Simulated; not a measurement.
# Simulated STM of Ir(100)-p(2x2)-Fe surface alloy, part 2 of 3

Aim: Tersoff-Hamann images and vacuum spectra of Ir(100)-p(2x2)-Fe surface alloy.

Plane-wave DFT, PBE, built-in PAW (the session's first sound run).

So far, work function, upper face (eV): step 2 (relaxation) 5.30.

**3. Images and spectra**

This step: plane-wave DFT, PBE, built-in PAW; Tersoff-Hamann images.

In the Tersoff-Hamann model the current follows the density of the states between the Fermi level and the bias, at the tip's place. That density is a faint tail, so the mesh is dense, empty bands are added and converged tightly, and narrow windows give the spectrum.

The input, input.yaml:

```yaml
crystal:
  lattice:
    - [5.4305800795, 0.0, 0.0]
    - [0.0, 5.4305800795, 0.0]
    - [0.0, 0.0, 23.06]
  atoms:
    - { symbol: Ir, position: [0.25, 0.25, 0.3686036427] }
    - { symbol: Ir, position: [0.25, 0.75, 0.3686036427] }
    - { symbol: Ir, position: [0.75, 0.25, 0.3686036427] }
    - { symbol: Ir, position: [0.75, 0.75, 0.3686036427] }
    - { symbol: Ir, position: [0.0, 0.0, 0.4518647008] }
    - { symbol: Ir, position: [0.0, 0.5, 0.4518647008] }
    - { symbol: Ir, position: [0.5, 0.0, 0.4518647008] }
    - { symbol: Ir, position: [0.5, 0.5, 0.4518647008] }
    - { symbol: Ir, position: [0.2510864707, 0.2510864707, 0.5372968434] }
    - { symbol: Ir, position: [0.2510864707, 0.7489135293, 0.5372968434] }
    - { symbol: Ir, position: [0.7489135293, 0.2510864707, 0.5372968434] }
    - { symbol: Ir, position: [0.7489135293, 0.7489135293, 0.5372968434] }
    - { symbol: Ir, position: [0.0, 0.0, 0.6171607188] }
    - { symbol: Ir, position: [0.0, 0.5, 0.6168881856] }
    - { symbol: Ir, position: [0.5, 0.0, 0.6168881856] }
    - { symbol: Fe, position: [0.5, 0.5, 0.6177659684], spin: 3.0 }
magnetization:
  spin_polarized: true
kpoints:
  mp_grid: { grid: [12, 12, 1] }
hamiltonian:
  xc: pbe
scf:
  occupations: { method: fermi_dirac, width: 0.05 }
  convergence: { dr2_threshold: 1.0e-09 }
  n_extra_bands: 31
efield:
  axis: 3
  dipole_correction: true
  ramp_position: 0.97
  ramp_width: 0.06
output:
  band_densities:
    - { e_range: [-0.1, 0] }
    - { e_range: [-0.5, 0] }
    - { e_range: [-1.0, 0] }
    - { e_range: [0, 0.1] }
    - { e_range: [0, 0.5] }
    - { e_range: [0, 1.0] }
    - { e_range: [-2.0, -1.8] }
    - { e_range: [-1.8, -1.6] }
    - { e_range: [-1.6, -1.4] }
    - { e_range: [-1.4, -1.2] }
    - { e_range: [-1.2, -1.0] }
    - { e_range: [-1.0, -0.8] }
    - { e_range: [-0.8, -0.6] }
    - { e_range: [-0.6, -0.4] }
    - { e_range: [-0.4, -0.2] }
    - { e_range: [-0.2, 0.0] }
    - { e_range: [0.0, 0.2] }
    - { e_range: [0.2, 0.4] }
    - { e_range: [0.4, 0.6] }
    - { e_range: [0.6, 0.8] }
    - { e_range: [0.8, 1.0] }
    - { e_range: [1.0, 1.2] }
    - { e_range: [1.2, 1.4] }
    - { e_range: [1.4, 1.6] }
    - { e_range: [1.6, 1.8] }
    - { e_range: [1.8, 2.0] }
  band_residual_tolerance: 0.0001
  dos: { projected: true, e_range: [-5, 4] }
  write_potential: true
  write_density: true
  volumetric_format: npy
```

Run with:

```
dft run input.yaml --threads 4 --pin off --max-ram 12288MiB --backend cpu --events-out ev --progress --plain --runs-dir out
```

Numbers of over 12 decimals in the logs are rounded to 6 here.

Output:

```text
[...]
Crystal: 16 atoms, lattice volume = 680.067 Å³
Basis set: ecut = 420 eV, 13281 PW (Γ)
Bands: 167, of which v1, the nominal top of the filled ones, is band 136 counted from 1 (135 counted from 0)
Symmetry: 8 space group operations
k-points: 28 of 144
[...]
Starting moments: Σ|m| = 3 μB on 1 of 16 sites
[...]
SCF iter   1: F=—  HF=-183501.741812 eV  |F-HF|=—  |Δ(HF+E_count)|=         —  Δρ=1.99e-2 (↑1.50e-2 ↓1.99e-2)  dr2=9.48e0  dr2_m=5.80e-1  M=3.611 μB ∫|m|=3.997 μB  β_m=1.00  ethr=3.10e-3  p=-0.000 e·Å  D=-9.02e-7 V/Å  ΔV_dip=0.00 eV  dr2_dipole=9.11e-3  V_vac-E_F(+/−)=6.65/6.65 eV  ⟨swp⟩=8.3  Hψ=40245  notcnv=0  defer=160
[...]
SCF iter  16: F=-183499.677913 eV  HF=-183499.677913 eV  |F-HF|=5.82e-11  |Δ(HF+E_count)|=  4.95e-10  Δρ=1.63e-7 (↑1.45e-7 ↓1.63e-7)  dr2=7.47e-10  dr2_m=7.74e-11  M=3.530 μB ∫|m|=4.055 μB  ethr=1.00e-12  p=0.041 e·Å  D=1.10e-2 V/Å  ΔV_dip=-0.25 eV  dr2_dipole=1.15e-14  V_vac-E_F(+/−)=5.32/5.58 eV  ⟨swp⟩=21.0  Hψ=35482  notcnv=0
SCF 1 converged in 16 iterations: F = -183499.677913 eV  dr2 = 7.47e-10
[...]
the search or the solves at the SCF's close seem to have found levels that the self-consistency loop had missed (the run counts 1). By its estimate they hold under 1e-12 electrons; where the run keeps them, the occupations were computed again with them
[...]
NSCF: frozen V_eff on 23 k-points
efield: sawtooth ramp at fractional position 0.9700 (kept from the solve that this one continues, or follows in the run), width 0.0600; the density the first Hamiltonian is built on has a dipole p = 0.041 e·Å; the dipole correction subtracts the counter field D = 1.10e-2 V/Å, which shifts the + side's vacuum level by -0.25 eV against the − side's; the planar-averaged density in the ramp window peaks in size at 5.3e-6 e/Å³
SCF converged after 16 iterations
Magnetization: 3.5301 μB (137.2651 up, 133.7349 down)
Absolute magnetization: 4.0675 μB (∫|ρ↑−ρ↓|, with the PAW one-centre terms)
[...]
Per-site moments (μB) at R_I (Å): [(0.061754, 1.120057), (0.061754, 1.120057), (0.061754, 1.120057), (0.061754, 1.120057), (-0.077953, 1.120057), (-0.000923028, 1.120057), (-0.000923028, 1.120057), (0.00518848, 1.120057), (0.025256, 1.095657), (0.025256, 1.095657), (0.025256, 1.095657), (0.025256, 1.095657), (0.028328, 1.099932), (0.093981, 1.095657), (0.093981, 1.095657), (2.978164, 1.098966)]
Free energy (F): -183499.677913 eV
[...]
Internal energy: -183499.499786 eV  (E = F + TS)
E sigma→0 (E₀):  -183499.588849 eV
Entropy (-TS):   -0.178127 eV (-11.133 meV/atom)
Fermi energy:    4.690527 eV
Dipole field:    D = 0.011017 V/Å  (p = 0.041404 e·Å, saw-weighted, corrected)
Work function:   Φ+ = 5.3215 eV   Φ− = 5.5755 eV
[...]
--- Band table (eV; the first three rows and the last of 56) ---
  k-point 0 ↑: bands = [... 132 lower, 4.7925, 4.7949, 4.9201, 5.1006, 5.1635, 5.3034, 5.3200, 5.3200, ... 27 higher]
  k-point 1 ↑: bands = [... 132 lower, 4.8157, 4.8509, 4.9456, 5.0721, 5.1825, 5.2477, 5.3054, 5.3242, ... 27 higher]
  k-point 2 ↑: bands = [... 132 lower, 4.7664, 4.8130, 4.8517, 4.9089, 5.0555, 5.1269, 5.1498, 5.2235, ... 27 higher]
  k-point 27 ↓: bands = [... 132 lower, 3.7670, 3.9493, 4.1279, 4.1813, 4.4918, 4.5115, 4.5115, 4.6287, ... 27 higher]
--- Band densities, each state counted as filled ---
  window                                       electrons  max residual (eV)  cut levels
  e_range: [-0.1, 0]                 1.173611 + 1.062500             3.3e-6           0
  e_range: [-0.5, 0]                 5.722222 + 5.243056             3.3e-6           0
  e_range: [-1, 0]                 11.118056 + 10.944444             3.3e-6           0
  e_range: [0, 0.1]                  1.041667 + 1.180556             1.7e-5           0
  e_range: [0, 0.5]                  4.319444 + 5.361111             2.7e-5           0
  e_range: [0, 1]                  10.194444 + 11.062500             3.5e-5           0
  e_range: [-2, -1.8]                2.548611 + 2.354167             1.4e-6           0
  e_range: [-1.8, -1.6]              1.986111 + 2.180556             1.8e-6           0
  e_range: [-1.6, -1.4]              1.909722 + 1.798611             1.5e-6           0
  e_range: [-1.4, -1.2]              2.000000 + 1.916667             1.6e-6           0
  e_range: [-1.2, -1]                2.145833 + 2.368056             1.4e-6           0
  e_range: [-1, -0.8]                2.340278 + 2.180556             2.2e-6           0
  e_range: [-0.8, -0.6]              2.118056 + 2.423611             2.2e-6           0
  e_range: [-0.6, -0.4]              1.916667 + 2.166667             2.2e-6           0
  e_range: [-0.4, -0.2]              2.479167 + 1.895833             2.3e-6           0
  e_range: [-0.2, 0]                 2.263889 + 2.277778             3.3e-6           0
  e_range: [0, 0.2]                  1.993056 + 2.208333             2.7e-5           0
  e_range: [0.2, 0.4]                1.645833 + 1.930556             2.7e-5           0
  e_range: [0.4, 0.6]                1.652778 + 2.347222             3.4e-5           0
  e_range: [0.6, 0.8]                2.500000 + 2.555556             3.5e-5           0
  e_range: [0.8, 1]                  2.402778 + 2.020833             3.3e-5           0
  e_range: [1, 1.2]                  1.708333 + 2.902778             2.4e-5           0
  e_range: [1.2, 1.4]                0.784722 + 1.770833             1.9e-5           0
  e_range: [1.4, 1.6]                0.743056 + 0.812500             3.1e-5           0
  e_range: [1.6, 1.8]                0.604167 + 0.847222             9.2e-6           0
  e_range: [1.8, 2]                  0.444444 + 0.506944             6.6e-6           0
```

The job ended after 6.2 min (4 threads of AMD EPYC 9R14 (Zen 4), shared host; peak memory 6.9 GiB).

In the SCF lines HF is the Harris–Foulkes energy and dr2 the Hartree energy of the density residual, in eV; the loop may stop once dr2 is under the threshold and the program's other checks hold. Hψ counts applications of the Hamiltonian.

Numbers from this step:

```
energy at zero smearing        : -183499.5888 eV
total moment                   : 3.530 μB
work function, upper face      : 5.321 eV
work function, lower face      : 5.575 eV
dipole along the normal        : 0.04140 e·Å
decay constant at -0.1 V       : 1.258 Å⁻¹
decay constant at -0.5 V       : 1.253 Å⁻¹
decay constant at -1 V         : 1.277 Å⁻¹
decay constant at +0.1 V       : 1.215 Å⁻¹
decay constant at +0.5 V       : 1.220 Å⁻¹
decay constant at +1 V         : 1.170 Å⁻¹
step between the vacuum levels : -0.2540 eV
```

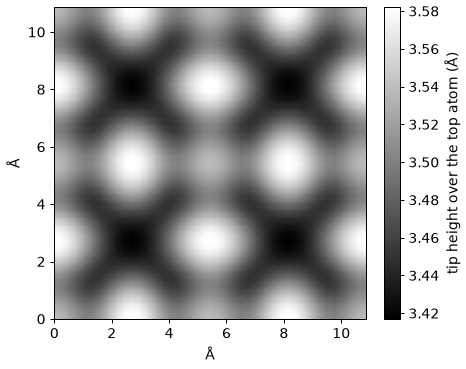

Tip height over the top atom over a1 and a2. Constant current at the density 1.210e-05 e/Å^3, sample bias +0.1 V. The cell is repeated, with its origin at the lower left corner.

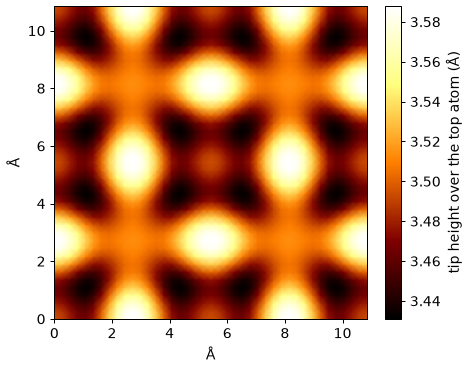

Tip height over the top atom over a1 and a2. Constant current at the density 1.390e-04 e/Å^3, sample bias +1 V, tip polarisation 0.4 along the up spin. The cell is repeated, with its origin at the lower left corner.

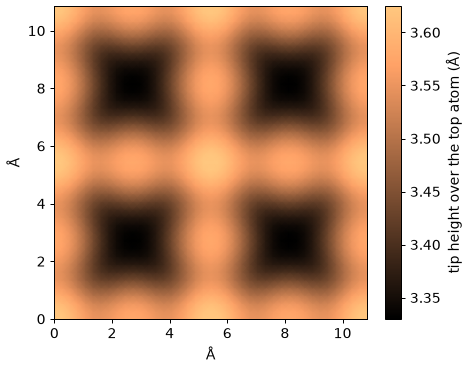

Tip height over the top atom over a1 and a2. Constant current at the density 1.412e-05 e/Å^3, sample bias -0.1 V, tip polarisation 0.4 along the up spin. The cell is repeated, with its origin at the lower left corner.

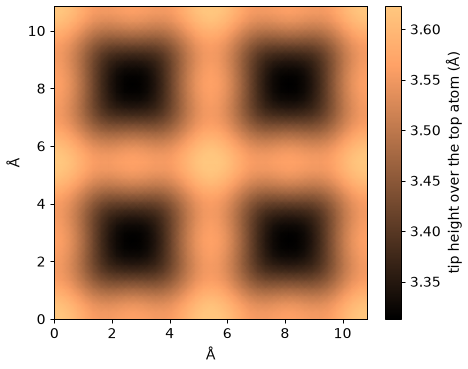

Tip height over the top atom over a1 and a2. Constant current at the density 1.503e-04 e/Å^3, sample bias -1 V, tip polarisation 0.4 along the up spin. The cell is repeated, with its origin at the lower left corner.

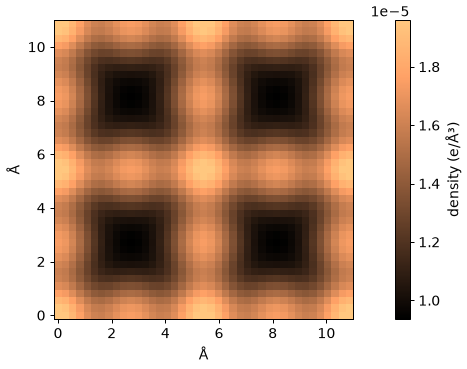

Density over a1 and a2. Constant height 3.5 Å over the top atom, sample bias -0.1 V, tip polarisation 0.4 along the up spin. The cell is repeated, with its origin at the lower left corner.

Table of local density of states 4 A over the top atom by energy, zero at the Fermi level; values in e/(Å³ eV):

```
energy (eV)  mean over the cell  over Fe (atom 16)  over Ir (atom 13)
      -1.90              7.2e-6             1.0e-5             6.2e-6
      -1.70              7.2e-6             9.5e-6             5.8e-6
      -1.50              8.1e-6             1.1e-5             8.6e-6
      -1.30              1.1e-5             1.2e-5             1.2e-5
      -1.10              2.9e-5             2.2e-5             2.8e-5
      -0.90              2.9e-5             2.6e-5             1.9e-5
      -0.70              3.2e-5             1.9e-5             4.8e-5
      -0.50              5.5e-5             2.8e-5             8.9e-5
      -0.30              5.4e-5             3.7e-5             7.8e-5
      -0.10              4.1e-5             2.7e-5             4.7e-5
      -0.05              4.0e-5             2.8e-5             4.6e-5
       0.05              3.6e-5             3.1e-5             3.8e-5
       0.10              3.7e-5             3.1e-5             3.4e-5
       0.30              2.7e-5             2.4e-5             2.5e-5
       0.50              4.4e-5             4.3e-5             4.3e-5
       0.70              6.7e-5             7.6e-5             6.6e-5
       0.90              4.5e-5             6.4e-5             3.0e-5
       1.10              3.6e-5             3.9e-5             4.0e-5
       1.30              5.6e-5             6.6e-5             5.3e-5
       1.50              4.5e-5             5.0e-5             4.4e-5
       1.70              8.2e-5             8.7e-5             8.0e-5
       1.90              6.6e-5             6.7e-5             6.1e-5
```

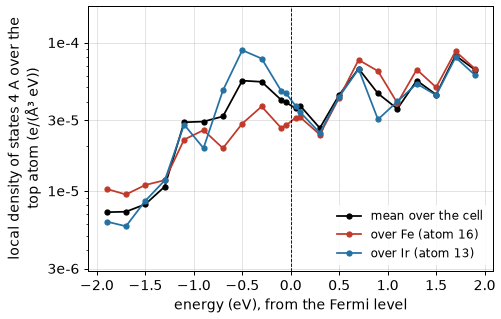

Local density of states 4 A over the top atom, plotted against energy.

The spin polarisation of the vacuum states at 4 A by energy, zero at the Fermi level:

```
energy (eV)  mean over the cell  over Fe (atom 16)  over Ir (atom 13)
      -1.90               0.492              0.737              0.333
      -1.70               0.169              0.571             0.0150
      -1.50               0.191              0.430             0.0655
      -1.30             -0.0145              0.448             -0.285
      -1.10              -0.247             -0.127             -0.240
      -0.90               0.133              0.141              0.169
      -0.70              0.0293              0.224            -0.0497
      -0.50              -0.225             0.0245             -0.294
      -0.30              0.0886             0.0548              0.161
      -0.10             -0.0266            -0.0890              0.198
      -0.05              0.0516             0.0327              0.422
       0.05              0.0256              0.125              0.157
       0.10             -0.0121             0.0800              0.198
       0.30              0.0490             0.0632              0.204
       0.50              -0.115             -0.202             0.0539
       0.70             0.00527             -0.166            -7.9e-5
       0.90              -0.112             -0.371           -0.00353
       1.10             -0.0855             -0.410            0.00209
       1.30             -0.0618             -0.144            -0.0544
       1.50               0.201              0.263              0.119
       1.70              0.0167             0.0836             0.0183
       1.90             -0.0920             -0.191             -0.186
```

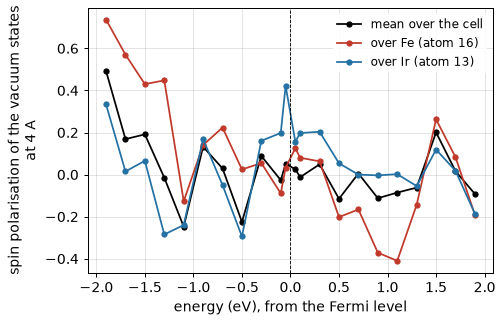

Spin polarisation of the vacuum states at 4 A against energy.

States from 0 to 0.5 eV. Table of planar mean of the window's density by height over the top atom:

```
height over the top atom (Å)  planar mean of the window's density (e/Å³)
                        1.50                                     0.00670
                        1.75                                     0.00379
                        2.00                                     0.00209
                        2.25                                     0.00114
                        2.50                                      6.3e-4
                        2.75                                      3.4e-4
                        3.00                                      1.9e-4
                        3.25                                      1.0e-4
                        3.50                                      5.6e-5
                        3.75                                      3.1e-5
                        4.00                                      1.7e-5
                        4.25                                      9.0e-6
                        4.50                                      4.9e-6
                        4.75                                      2.6e-6
                        5.00                                      1.4e-6
                        5.25                                      7.7e-7
                        5.50                                      4.2e-7
                        5.75                                      2.3e-7
                        6.00                                      1.2e-7
                        6.25                                      6.7e-8
                        6.50                                      3.6e-8
                        6.75                                      2.0e-8
                        7.00                                      1.1e-8
```

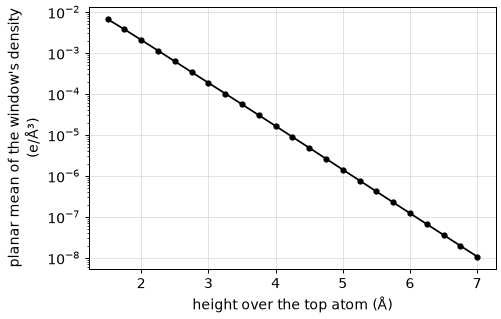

Planar mean of the window's density, plotted against height over the top atom.

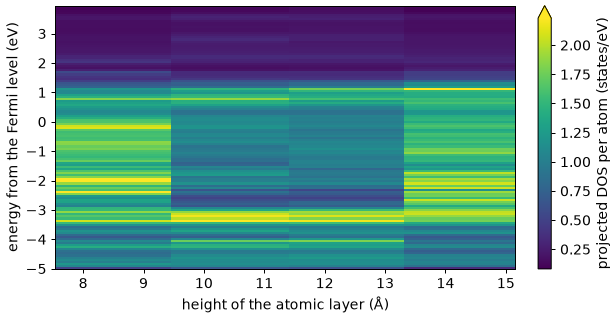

Projected DOS per atom over height of the atomic layer and energy from the Fermi level. Layers: Ir4 Ir4 Ir4 FeIr3 from below.

Site moment by atom:

```
atom  site moment (μB)
 Ir1              0.06
 Ir2              0.06
 Ir3              0.06
 Ir4              0.06
 Ir5             -0.08
 Ir6              0.00
 Ir7              0.00
 Ir8              0.01
 Ir9              0.03
Ir10              0.03
Ir11              0.03
Ir12              0.03
Ir13              0.03
Ir14              0.09
Ir15              0.09
Fe16              2.98
```

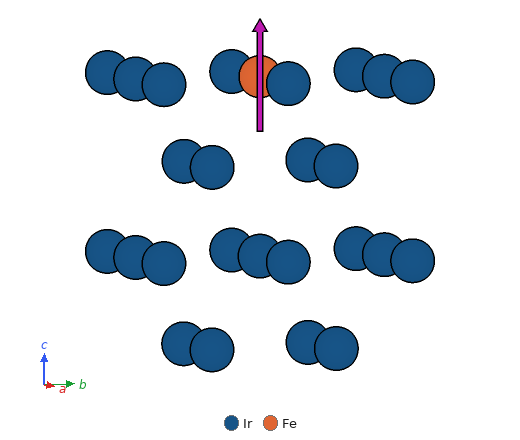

Site moment as arrows, the longest 2.98 μB. Up and down stand for the sign. Arrows give size and sign along the axis of quantisation, drawn up and down the page. Some periodic images of atoms are drawn too.

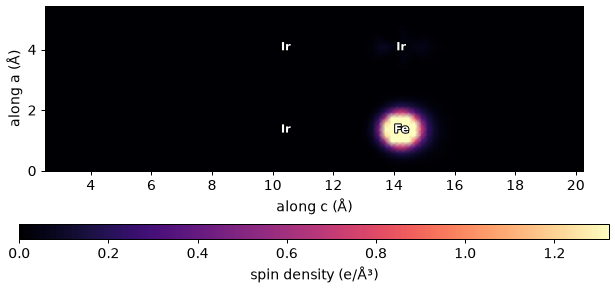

Spin density in the ca plane at fractional y = 0.500, with atoms of Ir and Fe within 0.2 Å of it. The map starts off the cell's origin, so that atoms lie inside it. The far vacuum is left out of the map.

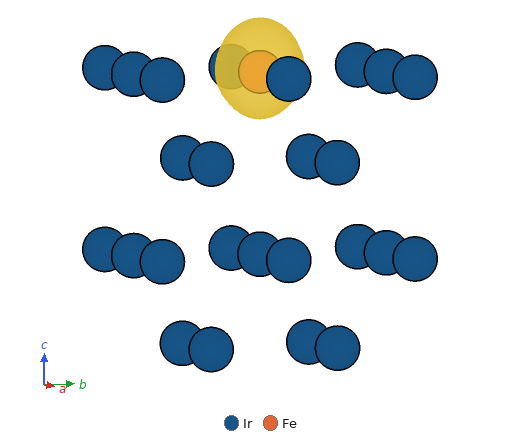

Surface of spin density = 0.092 e/Å³, which holds about 70 % of the integral of its size.

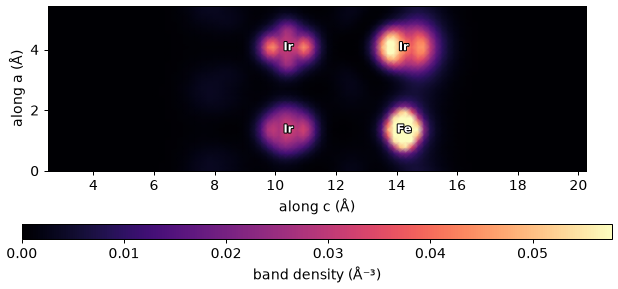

Band density in the ca plane at fractional y = 0.500, with atoms of Ir and Fe within 0.2 Å of it. The map starts off the cell's origin, so that atoms lie inside it. The far vacuum is left out of the map.

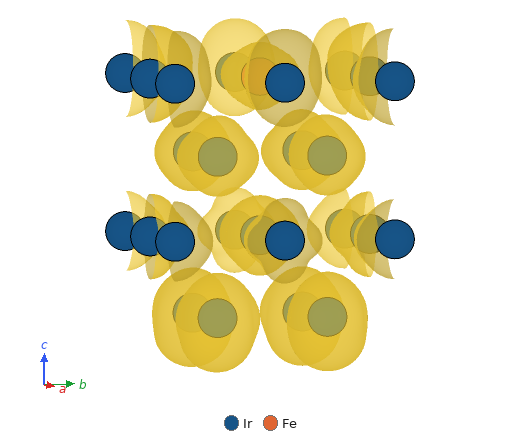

Surface of band density = 0.0097 Å⁻³, which holds about 70 % of the integral of its size.

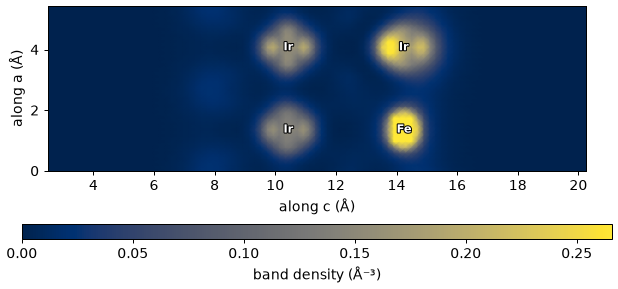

Band density in the ca plane at fractional y = 0.500, with atoms of Ir and Fe within 0.2 Å of it. The map starts off the cell's origin, so that atoms lie inside it. The far vacuum is left out of the map.

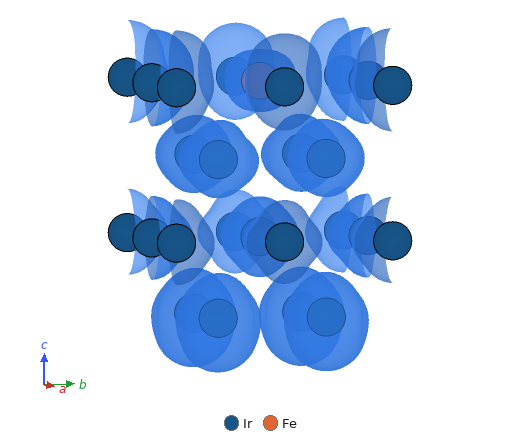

Surface of band density = 0.044 Å⁻³, which holds about 70 % of the integral of its size.

By hand: a state at energy E under a flat barrier decays with κ = 0.512 √(barrier in eV) Å⁻¹. For the window at +0.1 V the mean barrier is 5.32 − (+0.05) = 5.27 eV, so κ = 1.18 Å⁻¹ for states at the zone centre; the fit gives 1.21 Å⁻¹. It is larger, as for states with momentum along the surface, which decay faster.

Over the biases and setpoints the corrugation runs from 0.17 to 0.37 Å.

[end of part 2 of 3]

[Logs are printed without paths, hosts, clocks, repeated set-up lines and the standing remarks that a program may print on its own settings, such as how far it seeks lower states.]

[Hosts, paths, dates, database ids (printed as entryN), source tags and the programs' standing remarks are cut or masked in the printed files.]
